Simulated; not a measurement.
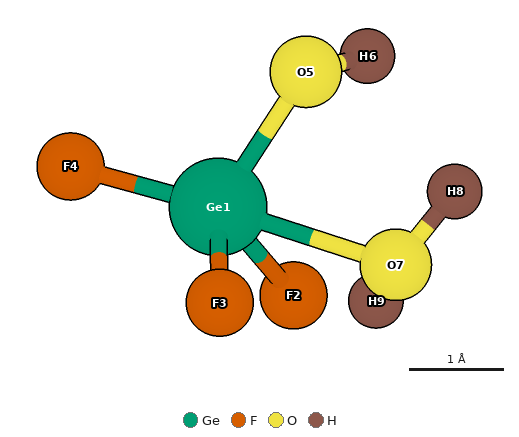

*The starting structure (ball-and-stick view, seen at a tilt; atoms are numbered from 1 in the order of the input). Sticks mark near contacts.*

**Run report: GeH₃O₂F₃, geometry relaxation (part 1 of 2)**

The run: geometry relaxation of GeH₃O₂F₃. Method and program: RKS PBE0-D4/def2-SVP.

The input holds or restrains some coordinates. It belongs to a series of runs on one base structure; here: pulled along the bonds that form and break, towards end B. Figures and captions count atoms from 1; the log counts them from 0 in places.

**The input**
```yaml
crystal:
  periodic: [false, false, false]
  atoms:
    - { symbol: Ge, position_ang: [0.0, 0.0, 0.0] }
    - { symbol: F, position_ang: [0.0, 0.0, 2.03] }
    - { symbol: F, position_ang: [1.5842, 0.0, -0.5594] }
    - { symbol: F, position_ang: [-0.7913, 1.3709, -0.5594] }
    - { symbol: O, position_ang: [-0.8337, -1.4443, -0.5894] }
    - { symbol: H, position_ang: [-1.2883, -1.91, 0.183] }
    - { symbol: O, position_ang: [1.0804, -1.6406, 0.6527] }
    - { symbol: H, position_ang: [0.514, -2.4726, 0.5682] }
    - { symbol: H, position_ang: [0.6544, -0.9938, 1.7453] }
basis:
  gaussian: { orbitals: def2-SVP }
hamiltonian:
  xc: pbe0
  dispersion: d4
relax:
  f_tol: 0.15
  max_steps: 25
  restrain:
    - { distance: [0, 6], at: 1.77, k: 30.0 }
    - { distance: [8, 1], at: 0.92, k: 30.0 }
    - { distance: [0, 1], at: 2.88, k: 30.0 }
    - { distance: [8, 6], at: 2.21, k: 30.0 }
```

Command:
```bash
dft run input.yaml --threads 4 --pin off --max-ram 5120MiB --backend cpu --events-out ev --progress --plain --runs-dir out
```

**Log**
```
The last accepted step is kept in [file] (removed where the run ends without a failure and the disk answers)
Engine: dft, aarch64-unknown-linux-gnu
Functional definition: PBE0
  parameter a = 0.25
  parameter kappa = 0.804
  parameter beta = 0.06672455060314922
  exchange = (1 - a)*pbe_x(kappa = kappa, mu = beta*pi^2/3) + a*exact_x
  correlation = pbe_c(beta = beta)
1201 factors; integrals over basis functions are off by at most 6.0e-4 eV
mean field evaluation 1: about -68765.9422 eV, gradient 7.8e1 eV
mean field evaluation 2: about -68741.9070 eV, gradient 1.4e2 eV
mean field evaluation 4: about -68776.0854 eV, gradient 6.8e0 eV
mean field evaluation 8: about -68776.1975 eV, gradient 3.4e-1 eV
mean field evaluation 16: about -68776.1977 eV, gradient 3.5e-5 eV
mean field -68776.19769665 eV, -2527.4786471708 hartree, gradient 3.5e-5 eV, S^2 0.000000; 0 other end points of the search recorded, 0 dependent functions left out
the calculation of the forces begins
reference -68776.19771982 eV, -2527.4786480222 hartree; 39, 39 occupied and 78, 78 virtual orbitals, 1201 factors
relax step   1: F+E_penalty+E_count = -68776.34110698 eV  Δ(F+E_penalty+E_count) = +0.000e0 eV  max|allowed force component| = 5.106e0 eV/Å  E_restraint = 24.94198053 eV  max|allowed force component, restraints' pulls added| = 2.163e1 eV/Å  Δτ_max = 0.0000 Å  (28 SCF iters, accepted)
  distance Ge 0 - O 6 = 2.0700 Å
  distance H 8 - F 1 = 1.2235 Å
  distance Ge 0 - F 1 = 2.0300 Å
  distance H 8 - O 6 = 1.3393 Å
these checks for a lower state are left out or cut short: starts, cluster_reference, orbital_swaps, neighbouring_geometries, increment
1201 factors; integrals over basis functions are off by at most 5.6e-4 eV
mean field -68775.94083408 eV, -2527.4692076453 hartree, gradient 1.5e-5 eV, S^2 0.000000; 0 other end points of the search recorded, 0 dependent functions left out
[... from here on the field's lines of each further geometry are left out, up to the last ...]
relax step   2: F+E_penalty+E_count = -68776.08520396 eV  Δ(F+E_penalty+E_count) = +2.559e-1 eV  max|allowed force component| = 3.898e0 eV/Å  E_restraint = 10.63575317 eV  max|allowed force component, restraints' pulls added| = 1.551e1 eV/Å  Δτ_max = 0.1947 Å  (37 SCF iters, accepted)
relax step   3: F+E_penalty+E_count = -68776.31062917 eV  Δ(F+E_penalty+E_count) = -2.254e-1 eV  max|allowed force component| = 3.627e0 eV/Å  E_restraint = 2.85543891 eV  max|allowed force component, restraints' pulls added| = 8.196e0 eV/Å  Δτ_max = 0.1947 Å  (37 SCF iters, accepted)
relax step   4: F+E_penalty+E_count = -68777.25083071 eV  Δ(F+E_penalty+E_count) = -9.402e-1 eV  max|allowed force component| = 1.950e0 eV/Å  E_restraint = 0.11520952 eV  max|allowed force component, restraints' pulls added| = 1.784e0 eV/Å  Δτ_max = 0.1955 Å  (36 SCF iters, accepted)
relax step   5: F+E_penalty+E_count = -68777.97472946 eV  Δ(F+E_penalty+E_count) = -7.239e-1 eV  max|allowed force component| = 1.146e0 eV/Å  E_restraint = 0.02668030 eV  max|allowed force component, restraints' pulls added| = 1.933e0 eV/Å  Δτ_max = 0.1966 Å  (35 SCF iters, accepted)
relax step   6: F+E_penalty+E_count = -68778.30435431 eV  Δ(F+E_penalty+E_count) = -3.296e-1 eV  max|allowed force component| = 9.738e-1 eV/Å  E_restraint = 0.01858365 eV  max|allowed force component, restraints' pulls added| = 1.607e0 eV/Å  Δτ_max = 0.2000 Å  (29 SCF iters, accepted)
relax step   7: F+E_penalty+E_count = -68778.63798606 eV  Δ(F+E_penalty+E_count) = -3.336e-1 eV  max|allowed force component| = 5.321e-1 eV/Å  E_restraint = 0.00615126 eV  max|allowed force component, restraints' pulls added| = 5.250e-1 eV/Å  Δτ_max = 0.1949 Å  (28 SCF iters, accepted)
relax step   8: F+E_penalty+E_count = -68778.85402447 eV  Δ(F+E_penalty+E_count) = -2.160e-1 eV  max|allowed force component| = 4.855e-1 eV/Å  E_restraint = 0.00421370 eV  max|allowed force component, restraints' pulls added| = 4.855e-1 eV/Å  Δτ_max = 0.1950 Å  (29 SCF iters, accepted)
relax step   9: F+E_penalty+E_count = -68778.97990706 eV  Δ(F+E_penalty+E_count) = -1.259e-1 eV  max|allowed force component| = 3.460e-1 eV/Å  E_restraint = 0.00561297 eV  max|allowed force component, restraints' pulls added| = 3.460e-1 eV/Å  Δτ_max = 0.1998 Å  (29 SCF iters, accepted)
relax step  10: F+E_penalty+E_count = -68779.04953153 eV  Δ(F+E_penalty+E_count) = -6.962e-2 eV  max|allowed force component| = 1.758e0 eV/Å  E_restraint = 0.03304719 eV  max|allowed force component, restraints' pulls added| = 2.981e0 eV/Å  Δτ_max = 0.1970 Å  (29 SCF iters, accepted)
relax step  11: F+E_penalty+E_count = -68779.16503166 eV  Δ(F+E_penalty+E_count) = -1.155e-1 eV  max|allowed force component| = 1.021e0 eV/Å  E_restraint = 0.01437239 eV  max|allowed force component, restraints' pulls added| = 1.774e0 eV/Å  Δτ_max = 0.1958 Å  (30 SCF iters, accepted)
relax step  12: F+E_penalty+E_count = -68779.28642287 eV  Δ(F+E_penalty+E_count) = -1.214e-1 eV  max|allowed force component| = 4.508e-1 eV/Å  E_restraint = 0.00632087 eV  max|allowed force component, restraints' pulls added| = 9.481e-1 eV/Å  Δτ_max = 0.2000 Å  (29 SCF iters, accepted)
relax step  13: F+E_penalty+E_count = -68779.36956600 eV  Δ(F+E_penalty+E_count) = -8.314e-2 eV  max|allowed force component| = 3.905e-1 eV/Å  E_restraint = 0.00087691 eV  max|allowed force component, restraints' pulls added| = 3.575e-1 eV/Å  Δτ_max = 0.1949 Å  (28 SCF iters, accepted)
relax step  14: F+E_penalty+E_count = -68779.42900166 eV  Δ(F+E_penalty+E_count) = -5.944e-2 eV  max|allowed force component| = 2.267e-1 eV/Å  E_restraint = 0.00145332 eV  max|allowed force component, restraints' pulls added| = 2.169e-1 eV/Å  Δτ_max = 0.2000 Å  (29 SCF iters, accepted)
relax step  15: F+E_penalty+E_count = -68779.45749262 eV  Δ(F+E_penalty+E_count) = -2.849e-2 eV  max|allowed force component| = 3.423e-1 eV/Å  E_restraint = 0.00442207 eV  max|allowed force component, restraints' pulls added| = 8.103e-1 eV/Å  Δτ_max = 0.1946 Å  (29 SCF iters, accepted)
relax step  16: F+E_penalty+E_count = -68779.47371318 eV  Δ(F+E_penalty+E_count) = -1.622e-2 eV  max|allowed force component| = 3.617e-1 eV/Å  E_restraint = 0.01513528 eV  max|allowed force component, restraints' pulls added| = 1.248e0 eV/Å  Δτ_max = 0.0517 Å  (29 SCF iters, accepted)
relax step  17: F+E_penalty+E_count = -68779.48081524 eV  Δ(F+E_penalty+E_count) = -7.102e-3 eV  max|allowed force component| = 2.889e-1 eV/Å  E_restraint = 0.01108198 eV  max|allowed force component, restraints' pulls added| = 9.334e-1 eV/Å  Δτ_max = 0.0398 Å  (30 SCF iters, accepted)
relax step  18: F+E_penalty+E_count = -68779.49001524 eV  Δ(F+E_penalty+E_count) = -9.200e-3 eV  max|allowed force component| = 2.566e-1 eV/Å  E_restraint = 0.00141245 eV  max|allowed force component, restraints' pulls added| = 2.596e-1 eV/Å  Δτ_max = 0.2000 Å  (29 SCF iters, accepted)
relax step  19: F+E_penalty+E_count = -68779.50350483 eV  Δ(F+E_penalty+E_count) = -1.349e-2 eV  max|allowed force component| = 2.820e-1 eV/Å  E_restraint = 0.00182963 eV  max|allowed force component, restraints' pulls added| = 1.685e-1 eV/Å  Δτ_max = 0.1167 Å  (30 SCF iters, accepted)
relax step  20: F+E_penalty+E_count = -68779.50100563 eV  Δ(F+E_penalty+E_count) = +2.499e-3 eV  max|allowed force component| = 4.852e-1 eV/Å  E_restraint = 0.00172097 eV  max|allowed force component, restraints' pulls added| = 4.029e-1 eV/Å  Δτ_max = 0.0981 Å  (29 SCF iters, rejected (line search))
the calculation of the forces begins
reference -68779.36310960 eV, -2527.5949739509 hartree; 39, 39 occupied and 78, 78 virtual orbitals, 1201 factors
relax step  21: F+E_penalty+E_count = -68779.50767768 eV  Δ(F+E_penalty+E_count) = -4.173e-3 eV  max|allowed force component| = 3.102e-1 eV/Å  E_restraint = 0.00200998 eV  max|allowed force component, restraints' pulls added| = 1.023e-1 eV/Å  Δτ_max = 0.0479 Å  (30 SCF iters, accepted)
```

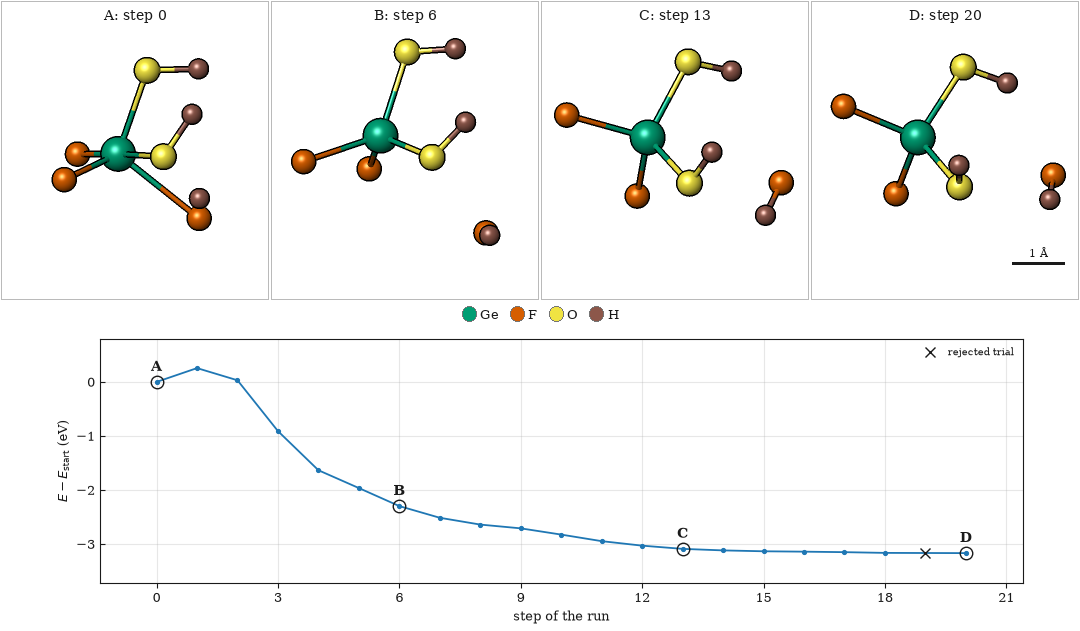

*Frames of the restrained relaxation (ball-and-stick view, seen at a tilt) above the curves, on which the letters mark them (the first geometry is step 0 here and step 1 in the log).*

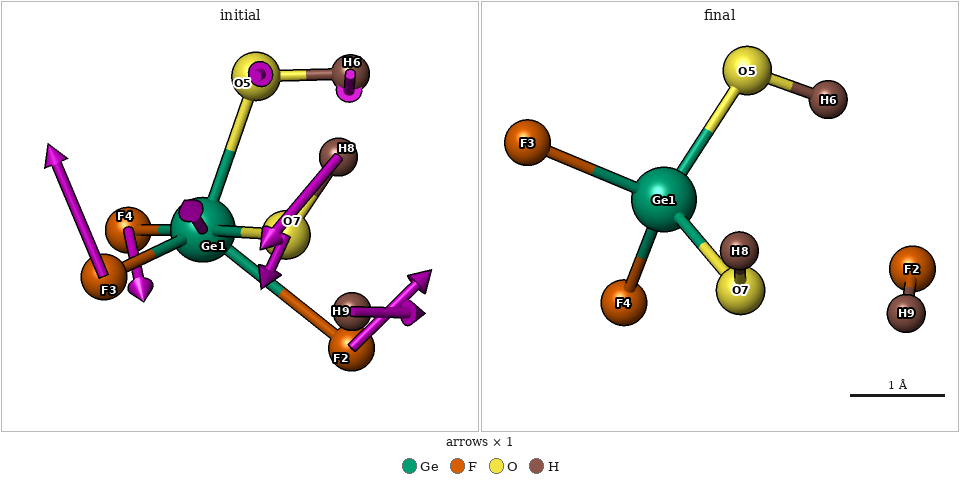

*Before (left) and after (right) the restrained relaxation, at one scale (ball-and-stick view, seen at a tilt). The pink arrows give the displacements, at true length.*

The largest move after the best rigid fit is that of F3, 1.55 Å. Largest moves by element: F 1.55 Å, H 1.46 Å, Ge 0.66 Å, O 0.66 Å. Among the contacts that change: Ge1–F2 2.030 → 2.883 Å, Ge1–O7 2.070 → 1.765 Å, F2–H9 1.223 → 0.927 Å, O5–H6 1.010 → 0.969 Å. New bonds form: F2–H9 (1.22 → 0.93 Å). Bonds break: Ge1–F2 (2.03 → 2.88 Å). Among the angles that change: F4–Ge1–O7 176.6° → 105.3°, O5–Ge1–O7 72.8° → 115.2°, F3–Ge1–O7 67.2° → 108.4°. The energy falls by 3.167 eV in 20 geometry steps. The largest force component goes from 5.1 to 0.31 eV/Å. The line search rejected the trial step at point 19 (counted from 0) and went back. (Atoms are counted from 1 in the order of the input.)

Timing: the PBE0-D4/def2-SVP relaxation behind this (9 atoms in its input) needed 39 s on 4 threads of Arm Neoverse V2, with a peak memory of 0.31 GiB. The host was shared, and the program was a development build.
